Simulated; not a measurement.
## Single-point calculation, with input and output: AlHF

- system: AlHF, multiplicity 2
- method: RPA (PBE)/def2-SVP, UKS

The geometry was optimised with r2SCAN/def2-SVP.

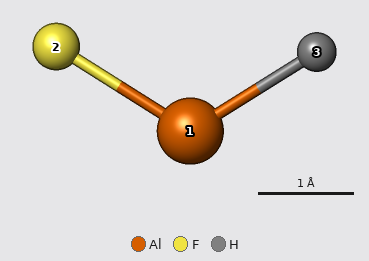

Figure 1. The input geometry (ball-and-stick view, seen at a tilt; atoms are numbered from 1 in the order of the input). Sticks mark near contacts. Bond lengths as drawn: Al–F 1.67 Å and Al–H 1.61 Å.

### Input
```yaml
crystal:
  periodic: [false, false, false]
  atoms:
    - symbol: Al
      position_ang: [-0.406496, 0.298032, -1.147965]
    - symbol: F
      position_ang: [-1.157406, 1.722574, -0.693370]
    - symbol: H
      position_ang: [-0.499898, -0.084106, -2.711865]
basis:
  gaussian:
    orbitals: def2-SVP
magnetization:
  spin_polarized: true
  initial_magnetization: 1
hamiltonian:
  xc: {name: PBE}
correlation:
  method: rpa
  frozen_orbitals: {Al: 5, F: 1, H: 0}
```

Run as:
```bash
dft run molecule.yaml --threads 1 --pin off --max-ram 3480MiB --events-out events.jsonl --progress --plain --runs-dir runs
```

### Output
```
Functional definition: PBE
  name "PBE"
  parameter kappa = 0.804
  parameter beta = 0.06672455060314922
  exchange = pbe_x(kappa = kappa, mu = beta*pi^2/3)
  correlation = pbe_c(beta = beta)
339 factors; integrals over basis functions are off by at most 1.2e-3 eV
mean field evaluation 1: about -9317.0232 eV, gradient 2.7e1 eV
mean field evaluation 2: about -9317.0208 eV, gradient 2.7e1 eV
mean field evaluation 4: about -9319.4412 eV, gradient 4.8e0 eV
mean field evaluation 8: about -9319.7242 eV, gradient 8.0e-2 eV
mean field evaluation 16: about -9319.7242 eV, gradient 3.0e-6 eV
mean field evaluation 32: about -9286.8612 eV, gradient 3.7e1 eV
mean field -9319.72421150 eV, -342.4935476366 hartree, gradient 3.0e-6 eV, S^2 0.752035; 0 other end points of the search recorded, 0 dependent functions left out
6 core orbitals not correlated: weight in the atoms' cores, before any rotation towards them, 1.000 or more for the frozen orbitals, at most 0.000 for the correlated occupied ones
reference -9300.48565527 eV, -341.7865437356 hartree; 6, 5 occupied and 25, 26 virtual orbitals, 339 factors
Total energy: -9310.89095024 eV, -342.1689312729 hartree
```

### Key numbers

- outcome: converged
- total energy: −342.168931 hartree
- SCF energy: −342.493549 hartree
- correlation energy: −0.382388 hartree
- basis functions: 37
- ⟨S²⟩: 0.752
- SCF solution under orbital rotations: stable
- hardware: 1 thread of Arm Neoverse V1, 24 GiB of memory available, shared host
- wall time: 1.1 s
- peak memory: 0.092 GiB
